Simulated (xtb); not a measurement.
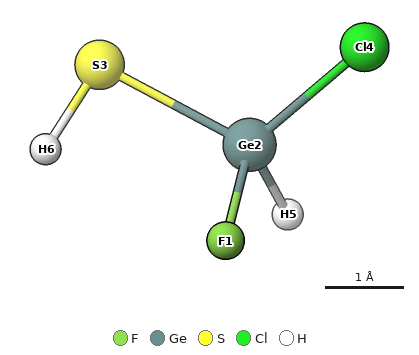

**Figure 1.** The structure as given in the input (ball-and-stick view, seen at a tilt; atoms are numbered from 1 in the order of the input). Sticks mark near contacts.

## Run report: GeH$_{2}$SClF, energy and gradient calculation

GeH$_{2}$SClF, computed with GFN2-xTB (xtb 6.7.1).

The geometry was optimised with GFN2-xTB.

What the program printed
```
* xtb version 6.7.1
   ID    Z sym.   atoms
    1    9 F      1
    2   32 Ge     2
    3   16 S      3
    4   17 Cl     4
    5    1 H      5, 6

           -------------------------------------------------
          |                Calculation Setup                |
           -------------------------------------------------

          program call               : xtb start.xyz --acc 30 -c 0 --gfn 2 --grad --parallel 1
          coordinate file            : start.xyz
          omp threads                :                     1

           -------------------------------------------------
          |                 G F N 2 - x T B                 |
           -------------------------------------------------

      * Hamiltonian:
        H0-scaling (s, p, d)           1.850000    2.230000    2.230000
        zeta-weighting                 0.500000
      * Dispersion:
        s8                             2.700000
        a1                             0.520000
        a2                             5.000000
        s9                             5.000000
      * Repulsion:
        kExp                           1.500000    1.000000
        rExp                           1.000000
      * Coulomb:
        alpha                          2.000000
        third order                    shell-resolved
        anisotropic                    true
        a3                             3.000000
        a5                             4.000000
        cn-shift                       1.200000
        cn-exp                         4.000000
        max-rad                        5.000000

          ...................................................
          :                      SETUP                      :
          :.................................................:
          :  # basis functions                  36          :
          :  # atomic orbitals                  33          :
          :  # shells                           13          :
          :  # electrons                        26          :
          :  max. iterations                   250          :
          :  Hamiltonian                  GFN2-xTB          :
          :  restarted?                      false          :
          :  GBSA solvation                  false          :
          :  PC potential                    false          :
          :  electronic temp.          300.0000000     K    :
          :  accuracy                   30.0000000          :
          :  -> integral cutoff          0.2000000E+02      :
          :  -> integral neglect         0.3000000E-06      :
          :  -> SCF convergence          0.3000000E-04 Eh   :
          :  -> wf. convergence          0.3000000E-02 e    :
          :  Broyden damping             0.4000000          :
          :  net charge                          0          :
          :  unpaired electrons                  0          :
          ...................................................

 iter      E             dE          RMSdq      gap      omega  full diag
   1    -15.2947361 -0.152947E+02  0.866E+00    4.55       0.0  T
   2    -15.1030431  0.191693E+00  0.112E+01    5.69       1.0  T
   3    -15.6137201 -0.510677E+00  0.397E+00    4.91       1.0  T
   4    -15.6225412 -0.882101E-02  0.921E-01    4.56       1.0  T
   5    -15.6234000 -0.858795E-03  0.494E-01    4.59       1.0  T
   6    -15.6239009 -0.500940E-03  0.130E-01    4.64       1.0  T
   7    -15.6239492 -0.483540E-04  0.595E-02    4.63       1.0  T
   8    -15.6239533 -0.402810E-05  0.309E-02    4.63       1.3  T
   9    -15.6239539 -0.656183E-06  0.230E-02    4.63       1.8  T
  10    -15.6239551 -0.112093E-05  0.146E-02    4.63       2.8  T

   *** convergence criteria satisfied after 10 iterations ***

         #    Occupation            Energy/Eh            Energy/eV
      -------------------------------------------------------------
         1        2.0000           -1.0736480             -29.2154
       ...           ...                  ...                  ...
         7        2.0000           -0.5067732             -13.7900
         8        2.0000           -0.5043778             -13.7248
         9        2.0000           -0.4788616             -13.0305
        10        2.0000           -0.4736520             -12.8887
        11        2.0000           -0.4616703             -12.5627
        12        2.0000           -0.4512548             -12.2793
        13        2.0000           -0.4155201             -11.3069 (HOMO)
        14                         -0.2454253              -6.6784 (LUMO)
        15                         -0.1859136              -5.0590
        16                         -0.1410901              -3.8393
        17                         -0.1293771              -3.5205
        18                         -0.0798196              -2.1720
       ...                                ...                  ...
        33                          1.1229682              30.5575
      -------------------------------------------------------------
                  HL-Gap            0.1700949 Eh            4.6285 eV
             Fermi-level           -0.3304727 Eh           -8.9926 eV

 SCC (total)                   0 d,  0 h,  0 min,  0.009 sec
 SCC setup                      ...        0 min,  0.000 sec (  1.148%)
 Dispersion                     ...        0 min,  0.000 sec (  0.333%)
 classical contributions        ...        0 min,  0.000 sec (  0.148%)
 integral evaluation            ...        0 min,  0.002 sec ( 18.619%)
 iterations                     ...        0 min,  0.005 sec ( 50.120%)
 molecular gradient             ...        0 min,  0.003 sec ( 27.887%)
 printout                       ...        0 min,  0.000 sec (  1.634%)

         :::::::::::::::::::::::::::::::::::::::::::::::::::::
         ::                     SUMMARY                     ::
         :::::::::::::::::::::::::::::::::::::::::::::::::::::
         :: total energy             -15.598680276042 Eh    ::
         :: gradient norm              0.000116151882 Eh/a0 ::
         :: HOMO-LUMO gap              4.628516734870 eV    ::
         ::.................................................::
         :: SCC energy               -15.623953324959 Eh    ::
         :: -> isotropic ES            0.009220304782 Eh    ::
         :: -> anisotropic ES         -0.000099155636 Eh    ::
         :: -> anisotropic XC          0.001554411137 Eh    ::
         :: -> dispersion             -0.004206599106 Eh    ::
         :: repulsion energy           0.025273048916 Eh    ::
         :: add. restraining           0.000000000000 Eh    ::
         :: total charge               0.000000000000 e     ::
         :::::::::::::::::::::::::::::::::::::::::::::::::::::

           -------------------------------------------------
          |                Property Printout                |
           -------------------------------------------------

    * Orbital Energies and Occupations

         #    Occupation            Energy/Eh            Energy/eV
      -------------------------------------------------------------
         1        2.0000           -1.0736480             -29.2154
         2        2.0000           -0.8049330             -21.9033
         3        2.0000           -0.7388483             -20.1051
         4        2.0000           -0.6550165             -17.8239
         5        2.0000           -0.5223729             -14.2145
         6        2.0000           -0.5097748             -13.8717
         7        2.0000           -0.5067732             -13.7900
         8        2.0000           -0.5043778             -13.7248
         9        2.0000           -0.4788616             -13.0305
        10        2.0000           -0.4736520             -12.8887
        11        2.0000           -0.4616703             -12.5627
        12        2.0000           -0.4512548             -12.2793
        13        2.0000           -0.4155201             -11.3069 (HOMO)
        14                         -0.2454253              -6.6784 (LUMO)
        15                         -0.1859136              -5.0590
        16                         -0.1410901              -3.8393
        17                         -0.1293771              -3.5205
        18                         -0.0798196              -2.1720
        19                         -0.0295101              -0.8030
        20                         -0.0226969              -0.6176
        21                         -0.0145233              -0.3952
        22                         -0.0058186              -0.1583
        23                         -0.0054161              -0.1474
        24                          0.0052516               0.1429
       ...                                ...                  ...
        33                          1.1229682              30.5575
      -------------------------------------------------------------
                  HL-Gap            0.1700949 Eh            4.6285 eV
             Fermi-level           -0.3304727 Eh           -8.9926 eV

     #   Z          covCN         q      C6AA      α(0)
     1   9 F        0.714    -0.288    12.191     4.123
     2  32 Ge       3.353     0.341   175.437    24.321
     3  16 S        1.812    -0.210   149.982    20.613
     4  17 Cl       0.818    -0.088   101.811    15.436
     5   1 H        0.933     0.049     2.328     2.386
     6   1 H        0.923     0.196     1.121     1.656

 Mol. C6AA /au·bohr⁶  :       1712.454323
 Mol. C8AA /au·bohr⁸  :      89935.374451
 Mol. α(0) /au        :         68.534265

Wiberg/Mayer (AO) data.
largest (>0.10) Wiberg bond orders for each atom

 ---------------------------------------------------------------------------
     #   Z sym  total        # sym  WBO       # sym  WBO       # sym  WBO
 ---------------------------------------------------------------------------
     1   9 F    1.200 --     2 Ge   1.040
     2  32 Ge   4.018 --     4 Cl   1.201     1 F    1.040     3 S    1.013
                             5 H    0.725
     3  16 S    2.212 --     2 Ge   1.013     6 H    0.919     5 H    0.130
     4  17 Cl   1.437 --     2 Ge   1.201
     5   1 H    0.998 --     2 Ge   0.725     3 S    0.130
     6   1 H    0.962 --     3 S    0.919
 ---------------------------------------------------------------------------

Topologies differ in total number of bonds
Writing topology from bond orders to xtbtopo.mol

molecular dipole:
                 x           y           z       tot (Debye)
 q only:        0.230       0.731      -0.296
   full:        0.066       0.523      -0.485       1.821
molecular quadrupole (traceless):
                xx          xy          yy          xz          yz          zz
 q only:       -4.024      -1.427       0.543       0.755       0.704       3.482
  q+dip:       -5.888      -3.303       2.136      -0.232       0.009       3.751
   full:       -5.595      -2.854       1.744      -0.351       0.796       3.852

           -------------------------------------------------
          | TOTAL ENERGY              -15.598680276042 Eh   |
          | GRADIENT NORM               0.000116151882 Eh/α |
          | HOMO-LUMO GAP               4.628516734870 eV   |
           -------------------------------------------------

------------------------------------------------------------------------
------------------------------------------------------------------------
 total:
 *  cpu-time:     0 d,  0 h,  0 min,  0.024 sec
 * ratio c/w:     0.987 speedup
 SCF:
 *  cpu-time:     0 d,  0 h,  0 min,  0.009 sec
 * ratio c/w:     0.981 speedup
```

Standard error
```
normal termination of xtb
```

This output came from the following input.

Input (start.xyz)
```
6
ClFGeH2S
F     -1.550865    -0.524739     0.449379
Ge    -0.047360    -0.224904    -0.449056
S      1.290847     0.806458     0.981197
Cl     0.688742    -2.084356    -1.050829
H     -0.613072     0.591503    -1.599067
H      0.273708     1.372037     1.622276
```

Command:
```bash
xtb start.xyz --acc 30 -c 0 --gfn 2 --grad --parallel 1 > run.log 2> xtb.err
```

Results in brief

| quantity | value |
| --- | --- |
| outcome | converged |
| electrons treated | 26 |
| total energy | −15.598680 hartree |
| dispersion energy | −0.004207 hartree |
| basis functions | 36 |
| largest force | 0.004 eV/Å |
| HOMO | −11.31 eV |
| LUMO | −6.68 eV |
| dipole moment | 1.82 D |
| hardware | 1 thread of Intel Xeon @ 2.70GHz, 189 GiB of memory available, shared host |
| peak memory | 0.071 GiB |

Notes

Settings chosen away from the usual ones: method = gfn2-xtb; task = gradient; x = {"accuracy": 30}; geo = {"prev": "A"}. These settings are looser than, or depart from, a standard set-up, so the numbers are not reference values for this system.
